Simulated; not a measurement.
**AlNi: geometry relaxation (part 1 of 2)**

- system: AlNi (2 atoms in the cell)
- method: DFT, PBE, PAW with the program's default frozen-core files, scalar-relativistic, no spin polarisation

The structure was built on a prototype by a generator; it need not be a known phase. It belongs to a series of runs on one base structure; here: bulk cell relaxed. Figures and captions count atoms from 1; the log counts them from 0 in places.

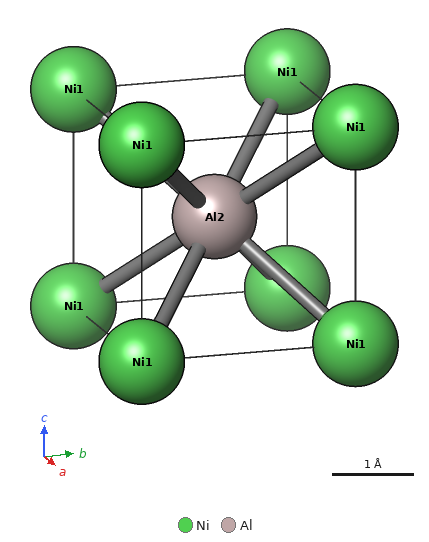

Figure 1. The starting structure (ball-and-stick view of the cell of the calculation, seen slightly off an axis; atoms are numbered from 1 in the order of the input). Near neighbours in the crystal (not all of them lie inside the picture): Ni has 8 Al at 2.42 Å; Al has 8 Ni at 2.42 Å.

**Key numbers**

- outcome: converged
- space group (tolerance 0.01 Å): Pm-3m (221)
- electrons treated: 21
- free energy: −6378.5439 eV
- Fermi energy: 13.774 eV
- pressure: 0.00 GPa
- final volume: 24.23 Å³
- largest force (length of the vector) at the end: under 0.001 eV/Å
- final cell: a = 2.894 Å, b = 2.894 Å, c = 2.894 Å, α = 90.00°, β = 90.00°, γ = 90.00°
- hardware: 2 threads of Intel Xeon @ 2.50GHz (Skylake/Cascade Lake), 12 GiB of memory available, shared host
- wall time: 13 s (CPU time 24 s)
- peak memory: 0.39 GiB

**Remarks**

The run has no spin polarisation, so a magnetic state may lie lower.

**Input file**
```yaml
crystal:
  lattice:
    - [2.7995064354, 0.0, 0.0]
    - [0.0, 2.7995064354, 0.0]
    - [0.0, 0.0, 2.7995064354]
  atoms:
    - { symbol: Ni, position: [0.0, 0.0, 0.0] }
    - { symbol: Al, position: [0.5, 0.5, 0.5] }
kpoints:
  mp_grid: { grid: [15, 15, 15] }
scf:
  occupations: { method: fermi_dirac, width: 0.1 }
hamiltonian:
  xc: pbe
  pseudopotentials: { kind: paw }
output:
  forces: true
  stress: true
  write_density: true
  write_potential: true
  elf: true
  volumetric_format: npy
relax:
  f_tol: 0.005
  max_steps: 40
  cell: {}
```

Run as:
```bash
dft run input.yaml --threads 2 --pin off --max-ram 6144MiB --backend cpu --events-out ev --progress --plain --runs-dir out
```

**Log**
```
Engine: dft, x86_64-unknown-linux-gnu
Pseudopotentials: kind: paw
Pseudopotential: Ni, paw, valence charge 18, recommended cutoff 420 eV (normal), Ni.paw
Pseudopotential: Al, paw, valence charge 3, recommended cutoff 420 eV (normal), Al.paw
Functional definition: PBE
  parameter kappa = 0.804
  parameter beta = 0.06672455060314922
  exchange = pbe_x(kappa = kappa, mu = beta*pi^2/3)
  correlation = pbe_c(beta = beta)
Crystal: 2 atoms, lattice volume = 21.940 Å³
Basis set: ecut = 420 eV, 437 PW (Γ), exchange–correlation on 40×40×40 points (8 copies of the dense FFT grid, shifted against one another)
Bands: 15, of which v1, the nominal top of the filled ones, is band 11 counted from 1 (10 counted from 0)
Symmetry: 48 space group operations
Space group: Pm-3m (ITA 221), of the structure as read, at distance tolerance 2.8e-5 Å
k-points: 120 of 3375
Non-local potential: Ni, projectors of the file, l = 0: 3, l = 1: 2, l = 2: 3, l = 3: 1
Non-local potential: Al, projectors of the file, l = 0: 2, l = 1: 2, l = 2: 1
PAW form: soft (Blöchl's): semilocal exchange-correlation on the pseudo side does not see the compensation charge
PAW one-centre angular grid: Ni, 590 points (default); XC on 64 Gauss nodes
PAW one-centre angular grid: Al, 110 points (default); XC on 64 Gauss nodes
Initial density: superposition of atomic densities (neutral atoms: chi_scale 0, normalization atom), corrected by the library's trained network
Initial wavefunctions: pseudopotential atomic-orbital guess
Functional: x = pbe(κ = 0.804, μ = 0.2195149727645171), c = pbe(β = 0.06672455060314922)
SCF iter   1: F=—  HF=-6378.416706 eV  |F-HF|=—  |Δ(HF+E_count)|=         —  Δρ=6.13e-3  dr2=4.67e-3  ethr=1.77e-3  ⟨swp⟩=4.8  Hψ=8163  notcnv=0
preconditioner: auto → none  [metal: Δε(μ)=0.013 eV  Ē_g=10.331 eV  σ=0.100 eV  W_gap=0.03  n_scr=6 (ndim 8)  ℏωp=28.6 eV  f_vac=0.000  D(μ)=0.83/eV (n_scr^D=6)  sad-step TF]
SCF iter   2: F=—  HF=-6378.416366 eV  |F-HF|=—  |Δ(HF+E_count)|=   3.40e-4  Δρ=3.29e-3  dr2=1.59e-3  ethr=2.23e-5  ⟨swp⟩=1.1  Hψ=2786  notcnv=0
SCF iter   3: F=—  HF=-6378.416166 eV  |F-HF|=—  |Δ(HF+E_count)|=   1.99e-4  Δρ=4.47e-4  dr2=3.00e-5  ethr=7.56e-6  ⟨swp⟩=1.0  Hψ=1792  notcnv=0  defer=3
SCF iter   4: F=—  HF=-6378.416272 eV  |F-HF|=—  |Δ(HF+E_count)|=   1.05e-4  Δρ=1.30e-4  dr2=1.39e-6  ethr=1.43e-7  ⟨swp⟩=2.1  Hψ=2712  notcnv=0  defer=3
iter 5 did not close the SCF: its close was put off for the readings that it lacked (scf_convergence_deferred on its scf_iter line)
SCF iter   5: F=-6378.416272 eV  HF=-6378.416272 eV  |F-HF|=4.27e-9  |Δ(HF+E_count)|=   2.38e-8  Δρ=1.21e-5  dr2=3.06e-9  ethr=6.61e-9  ⟨swp⟩=2.4  Hψ=2602  notcnv=0  defer=3
SCF iter   6: F=-6378.416272 eV  HF=-6378.416272 eV  |F-HF|=3.37e-11  |Δ(HF+E_count)|=   5.40e-9  Δρ=2.09e-6  dr2=1.31e-10  ethr=1.46e-11  ⟨swp⟩=4.9  Hψ=9280  notcnv=0
SCF 1 converged in 6 iterations: F = -6378.416272 eV  dr2 = 1.31e-10
  greatest PAW one-centre occupation: 1.001 electrons in one spin orbital (limit 2), on the Ni atom at site 0 (counted from 0), in its partial waves of l = 1
relax step   1: F+E_penalty+E_count = -6378.41627171 eV  Δ(F+E_penalty+E_count) = +0.000e0 eV  max|allowed force component| = 4.273e-31 eV/Å  Δτ_max = 0.0000 Å  P = +19.528 GPa  Ω = 21.940 Å³  (6 SCF iters, dr2 threshold 1.00e-7 eV, accepted)
Crystal: 2 atoms, lattice volume = 23.083 Å³
Basis set: ecut = 420 eV, 461 PW (Γ), exchange–correlation on 40×40×40 points (8 copies of the dense FFT grid, shifted against one another)
Initial density: handed on by an earlier stage of this run
Initial wavefunctions: those handed on with the density
iter 1 solved again at ethr=3.09e-5 eV; its pass at ethr=3.10e-3 eV (dr2=6.49e-3 eV) is discarded
SCF iter   1: F=—  HF=-6378.515714 eV  |F-HF|=—  |Δ(HF+E_count)|=         —  Δρ=6.76e-3  dr2=6.80e-3  ethr=3.09e-5  ⟨swp⟩=1.3  Hψ=10908  notcnv=0
preconditioner: auto → none  [metal: Δε(μ)=0.025 eV  Ē_g=9.942 eV  σ=0.100 eV  W_gap=0.06  n_scr=6 (ndim 8)  ℏωp=27.9 eV  f_vac=0.000  D(μ)=0.86/eV (n_scr^D=6)]
SCF iter   2: F=—  HF=-6378.514238 eV  |F-HF|=—  |Δ(HF+E_count)|=   1.48e-3  Δρ=1.13e-3  dr2=2.28e-4  ethr=3.09e-5  ⟨swp⟩=1.5  Hψ=2185  notcnv=0
SCF iter   3: F=—  HF=-6378.514020 eV  |F-HF|=—  |Δ(HF+E_count)|=   2.18e-4  Δρ=3.73e-4  dr2=2.23e-5  ethr=1.08e-6  ⟨swp⟩=2.2  Hψ=2814  notcnv=0
SCF iter   4: F=—  HF=-6378.514102 eV  |F-HF|=—  |Δ(HF+E_count)|=   8.21e-5  Δρ=7.83e-5  dr2=8.11e-7  ethr=1.06e-7  ⟨swp⟩=2.2  Hψ=2710  notcnv=0
iter 5 did not close the SCF: its close was put off for the readings that it lacked (scf_convergence_deferred on its scf_iter line)
SCF iter   5: F=-6378.514102 eV  HF=-6378.514102 eV  |F-HF|=9.00e-11  |Δ(HF+E_count)|=   9.83e-8  Δρ=1.70e-6  dr2=3.91e-10  ethr=3.86e-9  ⟨swp⟩=1.2  Hψ=1975  notcnv=0
SCF iter   6: F=-6378.514102 eV  HF=-6378.514102 eV  |F-HF|=1.64e-11  |Δ(HF+E_count)|=  6.13e-10  Δρ=2.84e-7  dr2=1.02e-11  ethr=1.86e-12  ⟨swp⟩=5.0  Hψ=9800  notcnv=0
SCF 2 converged in 6 iterations: F = -6378.514102 eV  dr2 = 1.02e-11
relax step   2: F+E_penalty+E_count = -6378.51410161 eV  Δ(F+E_penalty+E_count) = -9.783e-2 eV  max|allowed force component| = 5.341e-32 eV/Å  Δτ_max = 0.0000 Å  P = +8.508 GPa  Ω = 23.083 Å³  energy of the carried Pulay correction = -5.094e-4 eV  (6 SCF iters, dr2 threshold 2.00e-7 eV, accepted)
Crystal: 2 atoms, lattice volume = 24.050 Å³
iter 1 solved again at ethr=1.87e-5 eV; its pass at ethr=3.10e-3 eV (dr2=3.93e-3 eV) is discarded
SCF iter   1: F=—  HF=-6378.542817 eV  |F-HF|=—  |Δ(HF+E_count)|=         —  Δρ=5.06e-3  dr2=3.92e-3  ethr=1.87e-5  ⟨swp⟩=1.6  Hψ=12202  notcnv=0
preconditioner: auto → none  [metal: Δε(μ)=0.010 eV  Ē_g=9.616 eV  σ=0.100 eV  W_gap=0.03  n_scr=6 (ndim 8)  ℏωp=27.3 eV  f_vac=0.000  D(μ)=0.89/eV (n_scr^D=6)]
SCF iter   2: F=—  HF=-6378.541968 eV  |F-HF|=—  |Δ(HF+E_count)|=   8.49e-4  Δρ=9.15e-4  dr2=1.52e-4  ethr=1.86e-5  ⟨swp⟩=1.2  Hψ=1911  notcnv=0
SCF iter   3: F=—  HF=-6378.541902 eV  |F-HF|=—  |Δ(HF+E_count)|=   6.57e-5  Δρ=2.15e-4  dr2=7.73e-6  ethr=7.25e-7  ⟨swp⟩=2.4  Hψ=2641  notcnv=0
SCF iter   4: F=—  HF=-6378.541895 eV  |F-HF|=—  |Δ(HF+E_count)|=   7.06e-6  Δρ=5.43e-5  dr2=4.17e-7  ethr=3.68e-8  ⟨swp⟩=2.3  Hψ=2877  notcnv=0
iter 5 did not close the SCF: its close was put off for the readings that it lacked (scf_convergence_deferred on its scf_iter line)
SCF iter   5: F=-6378.541895 eV  HF=-6378.541895 eV  |F-HF|=3.13e-10  |Δ(HF+E_count)|=   7.30e-8  Δρ=1.24e-6  dr2=1.64e-10  ethr=1.99e-9  ⟨swp⟩=1.9  Hψ=2496  notcnv=0
SCF iter   6: F=-6378.541895 eV  HF=-6378.541895 eV  |F-HF|=1.64e-11  |Δ(HF+E_count)|=  4.00e-11  Δρ=2.30e-7  dr2=6.17e-12  ethr=1.00e-12  ⟨swp⟩=5.0  Hψ=9491  notcnv=0
SCF 3 converged in 6 iterations: F = -6378.541895 eV  dr2 = 6.17e-12
relax step   3: F+E_penalty+E_count = -6378.54189519 eV  Δ(F+E_penalty+E_count) = -2.779e-2 eV  max|allowed force component| = 8.217e-33 eV/Å  Δτ_max = 0.0000 Å  P = +1.097 GPa  Ω = 24.050 Å³  energy of the carried Pulay correction = -9.205e-4 eV  (6 SCF iters, dr2 threshold 2.00e-7 eV, accepted)
Crystal: 2 atoms, lattice volume = 24.200 Å³
iter 1 solved again at ethr=7.13e-7 eV; its pass at ethr=3.10e-3 eV (dr2=1.50e-4 eV) is discarded
SCF iter   1: F=—  HF=-6378.542343 eV  |F-HF|=—  |Δ(HF+E_count)|=         —  Δρ=7.15e-4  dr2=7.72e-5  ethr=7.13e-7  ⟨swp⟩=2.0  Hψ=10327  notcnv=0
preconditioner: auto → none  [metal: Δε(μ)=0.008 eV  Ē_g=9.554 eV  σ=0.100 eV  W_gap=0.02  n_scr=6 (ndim 8)  ℏωp=27.2 eV  f_vac=0.000  D(μ)=0.90/eV (n_scr^D=6)]
SCF iter   2: F=—  HF=-6378.542383 eV  |F-HF|=—  |Δ(HF+E_count)|=   3.95e-5  Δρ=1.55e-4  dr2=4.15e-6  ethr=3.68e-7  ⟨swp⟩=1.0  Hψ=1808  notcnv=0
iter 3 did not close the SCF: its close was put off for the readings that it lacked (scf_convergence_deferred on its scf_iter line)
SCF iter   3: F=-6378.542380 eV  HF=-6378.542380 eV  |F-HF|=1.28e-7  |Δ(HF+E_count)|=   2.47e-6  Δρ=2.05e-5  dr2=5.80e-8  ethr=1.97e-8  ⟨swp⟩=2.4  Hψ=2557  notcnv=0
iter 4 did not close the SCF: its close was put off for the readings that it lacked (scf_convergence_deferred on its scf_iter line)
SCF iter   4: F=-6378.542380 eV  HF=-6378.542380 eV  |F-HF|=2.75e-9  |Δ(HF+E_count)|=   1.02e-7  Δρ=3.56e-6  dr2=1.74e-9  ethr=2.76e-10  ⟨swp⟩=2.2  Hψ=2669  notcnv=0
iter 5 did not close the SCF: its close was put off for the readings that it lacked (scf_convergence_deferred on its scf_iter line)
SCF iter   5: F=-6378.542380 eV  HF=-6378.542380 eV  |F-HF|=1.12e-9  |Δ(HF+E_count)|=  9.54e-10  Δρ=3.05e-6  dr2=1.19e-9  ethr=8.29e-12  ⟨swp⟩=2.0  Hψ=3071  notcnv=0
SCF iter   6: F=-6378.542380 eV  HF=-6378.542380 eV  |F-HF|=8.19e-12  |Δ(HF+E_count)|=  1.73e-10  Δρ=2.74e-7  dr2=9.97e-12  ethr=5.65e-12  ⟨swp⟩=5.0  Hψ=8984  notcnv=0
SCF 4 converged in 6 iterations: F = -6378.542380 eV  dr2 = 9.97e-12
relax step   4: F+E_penalty+E_count = -6378.54238003 eV  Δ(F+E_penalty+E_count) = -4.848e-4 eV  max|allowed force component| = 3.123e-31 eV/Å  Δτ_max = 0.0000 Å  P = +0.077 GPa  Ω = 24.200 Å³  energy of the carried Pulay correction = -9.828e-4 eV  (6 SCF iters, dr2 threshold 2.00e-7 eV, accepted)
Crystal: 2 atoms, lattice volume = 24.211 Å³
iter 1 solved again at ethr=3.52e-9 eV; its pass at ethr=3.10e-3 eV (dr2=7.40e-7 eV) is discarded
SCF iter   1: F=—  HF=-6378.542321 eV  |F-HF|=—  |Δ(HF+E_count)|=         —  Δρ=4.88e-5  dr2=3.56e-7  ethr=3.52e-9  ⟨swp⟩=2.0  Hψ=10247  notcnv=0
preconditioner: auto → none  [metal: Δε(μ)=0.018 eV  Ē_g=9.535 eV  σ=0.100 eV  W_gap=0.05  n_scr=6 (ndim 8)  ℏωp=27.2 eV  f_vac=0.000  D(μ)=0.90/eV (n_scr^D=6)]
SCF iter   2: F=—  HF=-6378.542378 eV  |F-HF|=—  |Δ(HF+E_count)|=   5.67e-5  Δρ=1.32e-5  dr2=3.11e-8  ethr=1.70e-9  ⟨swp⟩=2.1  Hψ=2415  notcnv=0
iter 3 did not close the SCF: its close was put off for the readings that it lacked (scf_convergence_deferred on its scf_iter line)
SCF iter   3: F=-6378.542378 eV  HF=-6378.542378 eV  |F-HF|=5.12e-10  |Δ(HF+E_count)|=   1.71e-8  Δρ=1.51e-6  dr2=4.11e-10  ethr=1.48e-10  ⟨swp⟩=1.5  Hψ=1997  notcnv=0
iter 4 did not close the SCF: its close was put off for the readings that it lacked (scf_convergence_deferred on its scf_iter line)
SCF iter   4: F=-6378.542378 eV  HF=-6378.542378 eV  |F-HF|=7.82e-11  |Δ(HF+E_count)|=  4.18e-10  Δρ=6.55e-7  dr2=8.85e-11  ethr=1.96e-12  ⟨swp⟩=2.1  Hψ=2900  notcnv=0
iter 5 did not close the SCF: its close was put off for the readings that it lacked (scf_convergence_deferred on its scf_iter line)
SCF iter   5: F=-6378.542378 eV  HF=-6378.542378 eV  |F-HF|=1.18e-11  |Δ(HF+E_count)|=  2.00e-11  Δρ=2.45e-7  dr2=9.93e-12  ethr=1.00e-12  ⟨swp⟩=1.0  Hψ=1801  notcnv=0
SCF iter   6: F=-6378.542378 eV  HF=-6378.542378 eV  |F-HF|=2.73e-12  |Δ(HF+E_count)|=    0.00e0  Δρ=1.06e-7  dr2=2.06e-12  ethr=1.00e-12  ⟨swp⟩=4.0  Hψ=7418  notcnv=0
SCF 5 converged in 6 iterations: F = -6378.542378 eV  dr2 = 2.06e-12
relax step   5: F+E_penalty+E_count = -6378.54237808 eV  Δ(F+E_penalty+E_count) = +1.948e-6 eV  max|allowed force component| = 2.301e-31 eV/Å  Δτ_max = 0.0000 Å  P = +0.001 GPa  Ω = 24.211 Å³  energy of the carried Pulay correction = -9.875e-4 eV  (6 SCF iters, accepted)
Initial wavefunctions: pseudopotential atomic-orbital guess (no wavefunctions were taken with the density)
iter 1 solved again at ethr=4.79e-8 eV; its pass at ethr=3.10e-3 eV (dr2=1.01e-5 eV) is discarded
SCF iter   1: F=—  HF=-6378.542992 eV  |F-HF|=—  |Δ(HF+E_count)|=         —  Δρ=1.36e-3  dr2=1.03e-5  ethr=4.79e-8  ⟨swp⟩=3.1  Hψ=13615  notcnv=0
preconditioner: auto → none  [metal: Δε(μ)=0.019 eV  Ē_g=9.535 eV  σ=0.100 eV  W_gap=0.05  n_scr=6 (ndim 8)  ℏωp=27.2 eV  f_vac=0.000  D(μ)=0.90/eV (n_scr^D=6)]
SCF iter   2: F=—  HF=-6378.543672 eV  |F-HF|=—  |Δ(HF+E_count)|=   6.80e-4  Δρ=6.83e-4  dr2=2.91e-6  ethr=4.79e-8  ⟨swp⟩=1.0  Hψ=1800  notcnv=0
SCF iter   3: F=—  HF=-6378.543864 eV  |F-HF|=—  |Δ(HF+E_count)|=   1.92e-4  Δρ=3.62e-5  dr2=1.63e-7  ethr=1.39e-8  ⟨swp⟩=1.0  Hψ=1800  notcnv=0
SCF iter   4: F=—  HF=-6378.543871 eV  |F-HF|=—  |Δ(HF+E_count)|=   6.56e-6  Δρ=4.95e-6  dr2=1.81e-9  ethr=7.75e-10  ⟨swp⟩=2.3  Hψ=2487  notcnv=0
iter 5 did not close the SCF: its close was put off for the readings that it lacked (scf_convergence_deferred on its scf_iter line)
SCF iter   5: F=-6378.543871 eV  HF=-6378.543871 eV  |F-HF|=4.82e-11  |Δ(HF+E_count)|=   6.46e-9  Δρ=4.43e-7  dr2=1.28e-11  ethr=8.64e-12  ⟨swp⟩=2.0  Hψ=2720  notcnv=0
SCF iter   6: F=-6378.543871 eV  HF=-6378.543871 eV  |F-HF|=0.00e0  |Δ(HF+E_count)|=  5.64e-11  Δρ=4.56e-8  dr2=1.04e-13  ethr=1.00e-12  ⟨swp⟩=4.0  Hψ=7155  notcnv=0
SCF 6 converged in 6 iterations: F = -6378.543871 eV  dr2 = 1.04e-13
relax step   6: F+E_penalty+E_count = -6378.54387072 eV  Δ(F+E_penalty+E_count) = -1.493e-3 eV  max|allowed force component| = 1.643e-31 eV/Å  Δτ_max = 0.0000 Å  P = +0.108 GPa  Ω = 24.211 Å³  stress off target by 1.08e-1 GPa  SCF on the basis re-selected at this cell (its energy is not comparable with the rows above)  (6 SCF iters)
basis re-selected at this cell: Δ(F+E_penalty+E_count) = -1.493e-3 eV, ΔP = +0.107 GPa vs the last step (what re-selecting the basis moved, of the pressure what is left beyond the Pulay correction that the steps carried, after the strain that the cell walked since its last selection, with what the two solves' SCF thresholds leave and, on support functions, any second-order correction that the steps lacked; it is no measure of the basis error at this ecutwfc). This SCF's stress stands 1.08e-1 GPa from its target on what of the cell is left free (relax.cell.stress_tol is 5.00e-2 GPa) and its largest allowed force component is 1.64e-31 eV/Å (relax.f_tol is 5.00e-3 eV/Å): not within both, so this SCF does not close the relaxation
Crystal: 2 atoms, lattice volume = 24.227 Å³
iter 1 solved again at ethr=3.23e-9 eV; its pass at ethr=3.10e-3 eV (dr2=6.78e-7 eV) is discarded
```
